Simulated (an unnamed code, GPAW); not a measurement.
# Work function of a 2-layer slab of Pd(110) at several levels

Aim: the work function of both faces of a 2-layer slab of Pd(110), and its spread over functionals and bases.

Main program and level: GPAW 26.7.0 and the unnamed code; unnamed-code plane waves; slab in vacuum with a dipole correction, relaxation, in the first sound run; inputs show where later runs differ.

## 1. Starting point

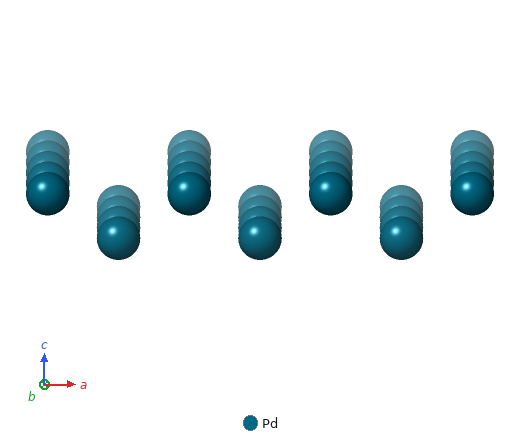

The starting structure, seen nearly edge on (palladium blue). 3×4×1 cells are drawn. Some periodic images of atoms are drawn too.

The cell holds 2 atoms: 2 Pd. Cell: a = 3.890 Å, b = 2.751 Å, c = 19.375 Å, α = 90.0°, β = 90.0°, γ = 90.0°. Vacuum lies along c.

## 2. Relaxing the atoms

The atoms are relaxed first, since the surface dipole, and with it the work function, follows the positions of the outer layers. The lowest 1 atoms are held at bulk positions and keep their forces.

Contents of input.yaml:

```yaml
crystal:
  lattice:
    - [3.89, 0.0, 0.0]
    - [0.0, 2.7506453788, 0.0]
    - [0.0, 0.0, 19.3753226894]
  atoms:
    - { symbol: Pd, position: [0.5, 0.5, 0.4645083927] }
    - { symbol: Pd, position: [0.0, 0.0, 0.5354916073] }
kpoints:
  mp_grid: { grid: [8, 11, 1] }
hamiltonian:
  xc: pbe
scf:
  occupations: { method: fermi_dirac, width: 0.1 }
efield:
  axis: 3
  dipole_correction: true
  ramp_width: 0.05
relax:
  f_tol: 0.02
  max_steps: 60
  constraints: [{ sites: [0] }]
output:
  write_potential: true
  write_density: true
  volumetric_format: npy
```

Command:

```
> dft run input.yaml --threads 4 --pin off --max-ram 8192MiB --backend cpu --events-out ev --progress --plain --runs-dir out
```

Numbers of over 12 decimals in the logs are rounded to 6 here.

The log of the run:

```text
Engine: dft, x86_64-unknown-linux-gnu
Pseudopotentials: kind: paw
Pseudopotential: Pd, paw, valence charge 18, recommended cutoff 420 eV (normal), Pd.paw
Functional definition: PBE
  parameter kappa = 0.804
  parameter beta = 0.066725
  exchange = pbe_x(kappa = kappa, mu = beta*pi^2/3)
  correlation = pbe_c(beta = beta)
Crystal: 2 atoms, lattice volume = 207.316 Å³
Basis set: ecut = 420 eV, 4073 PW (Γ), exchange–correlation on 54×40×270 points (8 copies of the dense FFT grid, shifted against one another)
Bands: 22, of which v1, the nominal top of the filled ones, is band 18 counted from 1 (17 counted from 0)
Symmetry: 4 space group operations
k-points: 30 of 88
Non-local potential: Pd, projectors of the file, l = 0: 2, l = 1: 2, l = 2: 2, l = 3: 1
PAW form: soft (Blöchl's): semilocal exchange-correlation on the pseudo side does not see the compensation charge
PAW one-centre angular grid: Pd, 590 points (default); XC on 64 Gauss nodes
Initial density: superposition of atomic densities (neutral atoms: chi_scale 0, normalization atom), corrected by the library's trained network
Initial wavefunctions: pseudopotential atomic-orbital guess
Functional: x = pbe(κ = 0.804, μ = 0.219515), c = pbe(β = 0.066725)
SCF iter   1: F=—  HF=-13943.689993 eV  |F-HF|=—  |Δ(HF+E_count)|=         —  Δρ=3.14e-3  dr2=1.07e-2  ethr=1.77e-3  p=0.000 e·Å  D=1.02e-13 V/Å  ΔV_dip=-0.00 eV  dr2_dipole=2.69e-9  V_vac-E_F(+/−)=4.82/4.82 eV  ⟨swp⟩=6.4  Hψ=3172  notcnv=0
efield: sawtooth ramp at fractional position 0.9750 (placed from the atoms, in the widest stretch of the axis that holds none; the zero of the levels goes with the place), width 0.0500; the density the first Hamiltonian is built on has a dipole p = 0.000 e·Å; the dipole correction subtracts the counter field D = 1.02e-13 V/Å, which shifts the + side's vacuum level by -0.00 eV against the − side's; the planar-averaged density in the ramp window peaks in size at 3.4e-6 e/Å³
preconditioner: auto → LDOS  [metal: Δε(μ)=0.028 eV  Ē_g=5.556 eV  σ=0.100 eV  W_gap=0.07  n_scr=26 (ndim 8)  ℏωp=11.5 eV  f_vac=0.749  D(μ)=4.79/eV (n_scr^D=26)  β→1.0]
SCF iter   2: F=—  HF=-13943.692286 eV  |F-HF|=—  |Δ(HF+E_count)|=   2.29e-3  Δρ=1.47e-3  dr2=3.04e-3  ethr=2.97e-5  p=0.000 e·Å  D=6.96e-5 V/Å  ΔV_dip=-0.00 eV  dr2_dipole=2.29e-7  V_vac-E_F(+/−)=4.97/4.97 eV  ⟨swp⟩=2.1  Hψ=1519  notcnv=0
SCF iter   3: F=—  HF=-13943.691926 eV  |F-HF|=—  |Δ(HF+E_count)|=   3.60e-4  Δρ=4.15e-4  dr2=4.06e-4  ethr=8.44e-6  p=-0.000 e·Å  D=-3.61e-5 V/Å  ΔV_dip=0.00 eV  dr2_dipole=8.62e-8  V_vac-E_F(+/−)=4.93/4.93 eV  ⟨swp⟩=3.0  Hψ=1316  notcnv=0
SCF iter   4: F=—  HF=-13943.691864 eV  |F-HF|=—  |Δ(HF+E_count)|=   6.15e-5  Δρ=1.14e-4  dr2=2.36e-5  ethr=1.13e-6  p=0.000 e·Å  D=1.79e-5 V/Å  ΔV_dip=-0.00 eV  dr2_dipole=1.47e-8  V_vac-E_F(+/−)=4.95/4.95 eV  ⟨swp⟩=2.0  Hψ=925  notcnv=0
iter 5 did not close the SCF: its close was put off for the readings that it lacked (scf_convergence_deferred on its scf_iter line)
SCF iter   5: F=-13943.691862 eV  HF=-13943.691863 eV  |F-HF|=1.10e-6  |Δ(HF+E_count)|=   1.15e-6  Δρ=4.02e-5  dr2=3.48e-6  ethr=6.55e-8  p=-0.000 e·Å  D=-1.15e-5 V/Å  ΔV_dip=0.00 eV  dr2_dipole=1.08e-8  V_vac-E_F(+/−)=4.95/4.95 eV  ⟨swp⟩=2.0  Hψ=975  notcnv=0
SCF iter   6: F=-13943.691864 eV  HF=-13943.691864 eV  |F-HF|=2.22e-7  |Δ(HF+E_count)|=   6.71e-7  Δρ=9.02e-6  dr2=1.50e-7  ethr=9.68e-9  p=0.000 e·Å  D=1.78e-6 V/Å  ΔV_dip=-0.00 eV  dr2_dipole=2.11e-11  V_vac-E_F(+/−)=4.95/4.95 eV  ⟨swp⟩=8.6  Hψ=5151  notcnv=0
SCF 1 converged in 6 iterations: F = -13943.691864 eV  dr2 = 1.50e-7
  greatest PAW one-centre occupation: 0.999 electrons in one spin orbital (limit 2), on the Pd atom at site 1 (counted from 0), in its partial waves of l = 0
relax step   1: F+E_penalty+E_count = -13943.69186412 eV  Δ(F+E_penalty+E_count) = +0.000e0 eV  max|allowed force component| = 8.534e-1 eV/Å  Δτ_max = 0.0000 Å  (6 SCF iters, dr2 threshold 1.00e-5 eV, accepted)
Initial density: handed on by an earlier stage of this run
Initial wavefunctions: those handed on with the density
iter 1 solved again at ethr=9.16e-4 eV; its pass at ethr=3.10e-3 eV (dr2=3.30e-1 eV) is discarded
SCF iter   1: F=—  HF=-13943.889352 eV  |F-HF|=—  |Δ(HF+E_count)|=         —  Δρ=1.15e-2  dr2=3.42e-1  ethr=9.16e-4  p=0.000 e·Å  D=1.30e-6 V/Å  ΔV_dip=-0.00 eV  dr2_dipole=1.98e-6  V_vac-E_F(+/−)=4.75/4.75 eV  ⟨swp⟩=1.0  Hψ=3299  notcnv=0
efield: sawtooth ramp at fractional position 0.9750 (handed on by an earlier solve), width 0.0500; the density the first Hamiltonian is built on has a dipole p = 0.000 e·Å; the dipole correction subtracts the counter field D = 1.30e-6 V/Å, which shifts the + side's vacuum level by -0.00 eV against the − side's; the planar-averaged density in the ramp window peaks in size at 5.2e-6 e/Å³
preconditioner: auto → LDOS  [metal: Δε(μ)=0.048 eV  Ē_g=5.740 eV  σ=0.100 eV  W_gap=0.12  n_scr=26 (ndim 8)  ℏωp=11.5 eV  f_vac=0.755  D(μ)=4.59/eV (n_scr^D=26)  β→1.0]
SCF iter   2: F=—  HF=-13943.891030 eV  |F-HF|=—  |Δ(HF+E_count)|=   1.68e-3  Δρ=8.68e-3  dr2=4.20e-1  ethr=9.16e-4  p=-0.025 e·Å  D=-2.19e-2 V/Å  ΔV_dip=0.42 eV  dr2_dipole=4.94e-2  V_vac-E_F(+/−)=5.42/4.99 eV  ⟨swp⟩=3.6  Hψ=1699  notcnv=0
SCF iter   3: F=—  HF=-13943.818769 eV  |F-HF|=—  |Δ(HF+E_count)|=   7.23e-2  Δρ=3.17e-3  dr2=3.60e-2  ethr=9.16e-4  p=0.001 e·Å  D=6.46e-4 V/Å  ΔV_dip=-0.01 eV  dr2_dipole=8.66e-4  V_vac-E_F(+/−)=5.04/5.05 eV  ⟨swp⟩=2.6  Hψ=1105  notcnv=0
SCF iter   4: F=—  HF=-13943.817670 eV  |F-HF|=—  |Δ(HF+E_count)|=   1.10e-3  Δρ=1.55e-3  dr2=1.75e-2  ethr=1.00e-4  p=-0.003 e·Å  D=-3.04e-3 V/Å  ΔV_dip=0.06 eV  dr2_dipole=2.10e-3  V_vac-E_F(+/−)=5.04/4.98 eV  ⟨swp⟩=2.6  Hψ=1083  notcnv=0
SCF iter   5: F=—  HF=-13943.816412 eV  |F-HF|=—  |Δ(HF+E_count)|=   1.26e-3  Δρ=7.72e-4  dr2=1.62e-3  ethr=4.86e-5  p=0.002 e·Å  D=1.71e-3 V/Å  ΔV_dip=-0.03 eV  dr2_dipole=6.11e-6  V_vac-E_F(+/−)=5.02/5.05 eV  ⟨swp⟩=1.5  Hψ=825  notcnv=0
SCF iter   6: F=—  HF=-13943.816370 eV  |F-HF|=—  |Δ(HF+E_count)|=   4.20e-5  Δρ=2.06e-4  dr2=1.48e-4  ethr=4.49e-6  p=0.000 e·Å  D=7.36e-5 V/Å  ΔV_dip=-0.00 eV  dr2_dipole=7.32e-6  V_vac-E_F(+/−)=5.03/5.03 eV  ⟨swp⟩=1.9  Hψ=812  notcnv=0
SCF iter   7: F=-13943.816371 eV  HF=-13943.816369 eV  |F-HF|=1.72e-6  |Δ(HF+E_count)|=   9.30e-7  Δρ=4.47e-5  dr2=3.65e-6  ethr=1.26e-7  p=0.000 e·Å  D=6.34e-5 V/Å  ΔV_dip=-0.00 eV  dr2_dipole=7.74e-10  V_vac-E_F(+/−)=5.03/5.03 eV  ⟨swp⟩=10.4  Hψ=5744  notcnv=0
SCF 2 converged in 7 iterations: F = -13943.816371 eV  dr2 = 3.65e-6
relax step   2: F+E_penalty+E_count = -13943.81637103 eV  Δ(F+E_penalty+E_count) = -1.245e-1 eV  max|allowed force component| = 4.087e-1 eV/Å  Δτ_max = 0.1950 Å  (7 SCF iters, dr2 threshold 4.55e-5 eV, accepted)
iter 1 solved again at ethr=5.48e-4 eV; its pass at ethr=3.10e-3 eV (dr2=1.97e-1 eV) is discarded
SCF iter   1: F=—  HF=-13943.900248 eV  |F-HF|=—  |Δ(HF+E_count)|=         —  Δρ=9.17e-3  dr2=2.08e-1  ethr=5.48e-4  p=0.000 e·Å  D=6.39e-5 V/Å  ΔV_dip=-0.00 eV  dr2_dipole=5.23e-4  V_vac-E_F(+/−)=4.88/4.88 eV  ⟨swp⟩=1.2  Hψ=3126  notcnv=0
efield: sawtooth ramp at fractional position 0.9750 (handed on by an earlier solve), width 0.0500; the density the first Hamiltonian is built on has a dipole p = 0.000 e·Å; the dipole correction subtracts the counter field D = 6.39e-5 V/Å, which shifts the + side's vacuum level by -0.00 eV against the − side's; the planar-averaged density in the ramp window peaks in size at 1.4e-6 e/Å³
preconditioner: auto → LDOS  [metal: Δε(μ)=0.020 eV  Ē_g=5.981 eV  σ=0.100 eV  W_gap=0.05  n_scr=26 (ndim 8)  ℏωp=11.5 eV  f_vac=0.761  D(μ)=4.35/eV (n_scr^D=26)  β→1.0]
SCF iter   2: F=—  HF=-13943.907519 eV  |F-HF|=—  |Δ(HF+E_count)|=   7.27e-3  Δρ=7.50e-3  dr2=3.15e-1  ethr=5.48e-4  p=-0.024 e·Å  D=-2.13e-2 V/Å  ΔV_dip=0.41 eV  dr2_dipole=3.69e-2  V_vac-E_F(+/−)=5.48/5.07 eV  ⟨swp⟩=3.5  Hψ=1659  notcnv=0
SCF iter   3: F=—  HF=-13943.849551 eV  |F-HF|=—  |Δ(HF+E_count)|=   5.80e-2  Δρ=2.29e-3  dr2=1.75e-2  ethr=5.48e-4  p=0.000 e·Å  D=3.46e-4 V/Å  ΔV_dip=-0.01 eV  dr2_dipole=2.88e-4  V_vac-E_F(+/−)=5.13/5.14 eV  ⟨swp⟩=2.1  Hψ=1082  notcnv=0
SCF iter   4: F=—  HF=-13943.849026 eV  |F-HF|=—  |Δ(HF+E_count)|=   5.25e-4  Δρ=1.20e-3  dr2=1.12e-2  ethr=4.85e-5  p=-0.003 e·Å  D=-2.80e-3 V/Å  ΔV_dip=0.05 eV  dr2_dipole=1.31e-3  V_vac-E_F(+/−)=5.13/5.07 eV  ⟨swp⟩=2.3  Hψ=1048  notcnv=0
SCF iter   5: F=—  HF=-13943.848166 eV  |F-HF|=—  |Δ(HF+E_count)|=   8.60e-4  Δρ=6.64e-4  dr2=1.39e-3  ethr=3.12e-5  p=0.001 e·Å  D=1.17e-3 V/Å  ΔV_dip=-0.02 eV  dr2_dipole=1.82e-5  V_vac-E_F(+/−)=5.11/5.13 eV  ⟨swp⟩=1.3  Hψ=739  notcnv=0
SCF iter   6: F=—  HF=-13943.848176 eV  |F-HF|=—  |Δ(HF+E_count)|=   1.06e-5  Δρ=2.14e-4  dr2=1.21e-4  ethr=3.87e-6  p=0.000 e·Å  D=4.25e-5 V/Å  ΔV_dip=-0.00 eV  dr2_dipole=2.07e-6  V_vac-E_F(+/−)=5.12/5.12 eV  ⟨swp⟩=2.0  Hψ=838  notcnv=0
SCF iter   7: F=-13943.848169 eV  HF=-13943.848169 eV  |F-HF|=4.50e-7  |Δ(HF+E_count)|=   7.85e-6  Δρ=5.06e-5  dr2=4.63e-6  ethr=2.90e-8  p=0.000 e·Å  D=9.45e-10 V/Å  ΔV_dip=-0.00 eV  dr2_dipole=2.82e-9  V_vac-E_F(+/−)=5.12/5.12 eV  ⟨swp⟩=10.4  Hψ=5945  notcnv=0
SCF 3 converged in 7 iterations: F = -13943.848169 eV  dr2 = 4.63e-6
relax step   3: F+E_penalty+E_count = -13943.84816898 eV  Δ(F+E_penalty+E_count) = -3.180e-2 eV  max|allowed force component| = 5.631e-3 eV/Å  Δτ_max = 0.1543 Å  (7 SCF iters, dr2 threshold 1.04e-5 eV, accepted)
iter 1 solved again at ethr=1.29e-8 eV; its pass at ethr=3.10e-3 eV (dr2=4.64e-6 eV) is discarded
SCF iter   1: F=—  HF=-13943.848154 eV  |F-HF|=—  |Δ(HF+E_count)|=         —  Δρ=5.07e-5  dr2=4.64e-6  ethr=1.29e-8  p=0.000 e·Å  D=9.45e-10 V/Å  ΔV_dip=-0.00 eV  dr2_dipole=2.64e-9  V_vac-E_F(+/−)=5.12/5.12 eV  ⟨swp⟩=1.0  Hψ=2043  notcnv=0
efield: sawtooth ramp at fractional position 0.9750 (handed on by an earlier solve), width 0.0500; the density the first Hamiltonian is built on has a dipole p = 0.000 e·Å; the dipole correction subtracts the counter field D = 9.45e-10 V/Å, which shifts the + side's vacuum level by -0.00 eV against the − side's; the planar-averaged density in the ramp window peaks in size at 1.3e-6 e/Å³
preconditioner: auto → LDOS  [metal: Δε(μ)=0.043 eV  Ē_g=6.088 eV  σ=0.100 eV  W_gap=0.11  n_scr=26 (ndim 8)  ℏωp=11.5 eV  f_vac=0.762  D(μ)=4.41/eV (n_scr^D=26)  β→1.0]
SCF iter   2: F=—  HF=-13943.848173 eV  |F-HF|=—  |Δ(HF+E_count)|=   1.90e-5  Δρ=5.17e-5  dr2=7.93e-6  ethr=1.29e-8  p=-0.000 e·Å  D=-7.26e-5 V/Å  ΔV_dip=0.00 eV  dr2_dipole=5.25e-7  V_vac-E_F(+/−)=5.12/5.12 eV  ⟨swp⟩=2.2  Hψ=1158  notcnv=0
SCF iter   3: F=—  HF=-13943.848171 eV  |F-HF|=—  |Δ(HF+E_count)|=   1.52e-6  Δρ=1.18e-5  dr2=4.09e-7  ethr=1.29e-8  p=0.000 e·Å  D=1.93e-5 V/Å  ΔV_dip=-0.00 eV  dr2_dipole=9.36e-11  V_vac-E_F(+/−)=5.12/5.12 eV  ⟨swp⟩=2.0  Hψ=988  notcnv=0
SCF iter   4: F=—  HF=-13943.848172 eV  |F-HF|=—  |Δ(HF+E_count)|=   6.96e-8  Δρ=5.67e-6  dr2=2.79e-7  ethr=1.13e-9  p=-0.000 e·Å  D=-1.95e-5 V/Å  ΔV_dip=0.00 eV  dr2_dipole=3.95e-8  V_vac-E_F(+/−)=5.12/5.12 eV  ⟨swp⟩=2.0  Hψ=957  notcnv=0
SCF iter   5: F=-13943.848172 eV  HF=-13943.848172 eV  |F-HF|=1.68e-9  |Δ(HF+E_count)|=   1.11e-8  Δρ=4.13e-6  dr2=4.82e-8  ethr=2.78e-10  p=0.000 e·Å  D=5.67e-6 V/Å  ΔV_dip=-0.00 eV  dr2_dipole=6.39e-11  V_vac-E_F(+/−)=5.12/5.12 eV  ⟨swp⟩=7.9  Hψ=4768  notcnv=0
SCF 4 converged in 5 iterations: F = -13943.848172 eV  dr2 = 4.82e-8
relax step   4: F+E_penalty+E_count = -13943.84817151 eV  Δ(F+E_penalty+E_count) = -2.539e-6 eV  max|allowed force component| = 6.049e-3 eV/Å  Δτ_max = 0.0000 Å  (5 SCF iters, accepted)
NSCF: frozen V_eff on 30 k-points
the band table was solved once a step of the walk had ended and its energy, with any forces and stress, was formed, with the checks that follow a solve (4042 applications of the Hamiltonian). They found nothing against the state; the energy, forces and stress were not computed again (output.eigenvalues in the input reference)
WARN: The input density's exchange-correlation potential varies sharply where the density is thin. Do not read a vacuum level from v_tot or v_xc, or from such a field of the output density. On a cell that repeats whose density bears no net charge and no dipole along the vacuum's axis use v_es (v_loc + v_h of the components); under efield.dipole_correction with no amplitude use v_es + v_field, which holds any external [...]
SCF converged after 5 iterations
Free energy (F): -13943.848172 eV
Harris-Foulkes:  -13943.848172 eV  (|F-HF|=1.68e-9)
Internal energy: -13943.709301 eV  (E = F + TS)
E sigma→0 (E₀):  -13943.778736 eV
Entropy (-TS):   -0.138870 eV (-69.435 meV/atom)
Fermi energy:    -1.559509 eV
Dipole field:    D = 0.000016 V/Å  (p = 0.000019 e·Å, saw-weighted, corrected)
Work function:   Φ+ = 5.1171 eV   Φ− = 5.1174 eV
Levels:          The Fermi level and band energies are counted from a zero that moves with the ramp; work functions are not
--- Per-component energies (eV) ---
  E_band       = -1025.617950
  E_kinetic    = 1027.515494
  E_local      = -31612.036384  (includes V_loc(G=0)·N_el)
  E_nonlocal   = 435.896585
  E_hartree    = 15101.971309
  E_xc         = -334.825779
  E_vxc        = -419.567585  (∫ρ·V_xc dr)
  E_paw        = -7501.896970  (= ΣΔE_a)
  E_vpaw       = -661.364477  (= ΣTr[D̂ρ^β])
  E_aug_tail   = 0.000402  (compensation charges beyond the density's cutoff)
  E_efield     = 0.000000  (sawtooth field / dipole correction)
  E_vefield    = 0.000102  (∫n·V_field dr)
  E_ewald      = 8939.666041
  E_smearing   = -0.138870  (= −TS)
  E_closure    = -0.000000  (closes the sum)
  Σ components = -13943.848172   (vs F -13943.848172, Δ=0.00e0)
--- Forces (eV/Å), atoms counted from 1 ---
  atom   1  Pd     0.00000000    -0.00000000    -0.00620109
  atom   2  Pd     0.00000000    -0.00000000     0.00604901
  max |Σ_I F_I| component: 1.52e-4 eV/Å
--- Band table (eV; the first three rows and the last of 30) ---
  k-point 0: bands = [... 14 lower, -3.1874, -2.6687, -2.5020, -2.2224, -1.1836, -0.4487, 2.9383, 3.7517]
  k-point 1: bands = [... 14 lower, -2.9338, -2.8695, -2.5955, -2.0592, -1.3047, -0.1655, 3.0952, 3.9193]
  k-point 2: bands = [... 14 lower, -2.9636, -2.6996, -2.5247, -1.8526, -1.5098, 0.5376, 3.5625, 4.4186]
  k-point 29: bands = [... 14 lower, -2.8329, -2.8328, -1.5965, -1.5964, 2.1337, 2.1337, 6.2937, 6.2937]
--- Relaxed structure (4 steps of the walk, 4 accepted, 0 SCFs on fresh bases) ---
  F+E_penalty+E_count = -13943.84817151 eV   max|allowed force component| = 6.049e-3 eV/Å
  atoms:
    - { symbol: Pd, position: [0.5, 0.500000, 0.4645083927] }
    - { symbol: Pd, position: [0, 0, 0.517464] }
```

Run time: 11 s. Hardware: 4 threads of Intel Xeon Platinum 8488C (Sapphire Rapids), shared host; peak memory 0.54 GiB.

Step by step:

```
step  energy less that of the first step (eV)  largest force component (eV/Å)
   1                                   0.0000                          0.8534
   2                                  -0.1245                          0.4087
   3                                  -0.1563                          0.0056
   4                                  -0.1563                          0.0060
```

The run keeps the 4 symmetry operations that it works with, so distortions that break them were not tested.

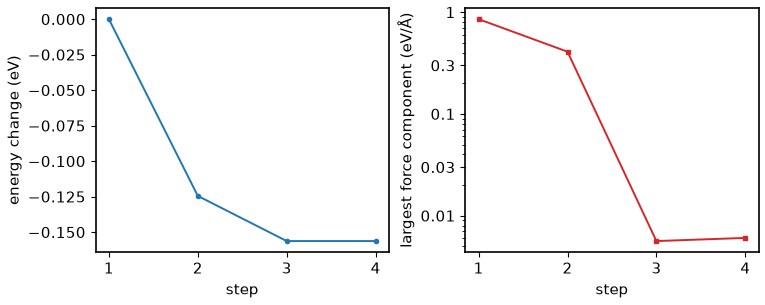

Energy and largest force along the relaxation.

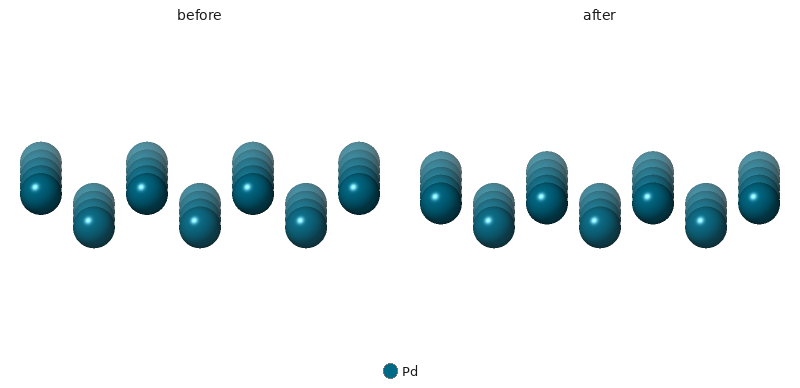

Before and after, at one scale.

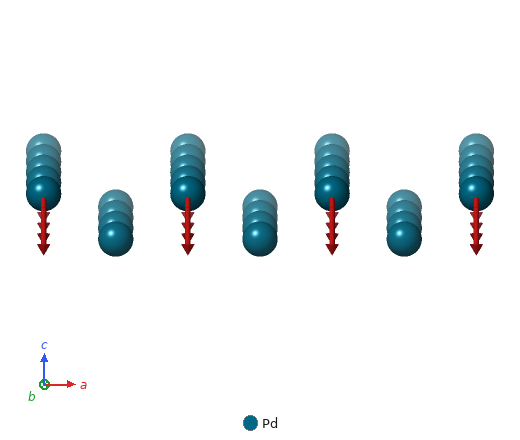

Displacements in the relaxation, exaggerated; the longest in the cell stands for 0.35 Å. 3×4×1 cells are drawn. Some periodic images of atoms are drawn too.

The atoms that moved most (Å):

```
atom     dx     dy      dz  length
 Pd2  0.000  0.000  -0.349   0.349
```

Final coordinates:

```
Pd
1.0
     3.89000    0.00000    0.00000
     0.00000    2.75065    0.00000
     0.00000    0.00000   19.37532
Pd
2
Cartesian
  1.9450 1.3753 9.0000
  0.0000 0.0000 10.0260
```

This step gave:

| Item | Value |
| --- | --- |
| free energy | -13943.8482 eV |
| smearing term TS | 0.1389 eV |
| symmetry operations | 4 |
| upper work function | 5.117 eV |
| lower work function | 5.117 eV |
| dipole along the normal | 1.86e-5 e·Å |
| dipole field | 1.62e-5 V/Å |
| vacuum level above | 3.558 eV |
| vacuum level below | 3.558 eV |

[end of part 1 of 3]

[Logs are printed without paths, hosts, clocks, repeated set-up lines and the standing remarks that a program may print on its own settings, such as how far it seeks lower states.]

[Hosts, paths, dates, database ids (printed as entryN), source tags and the programs' standing remarks are cut or masked in the printed files.]
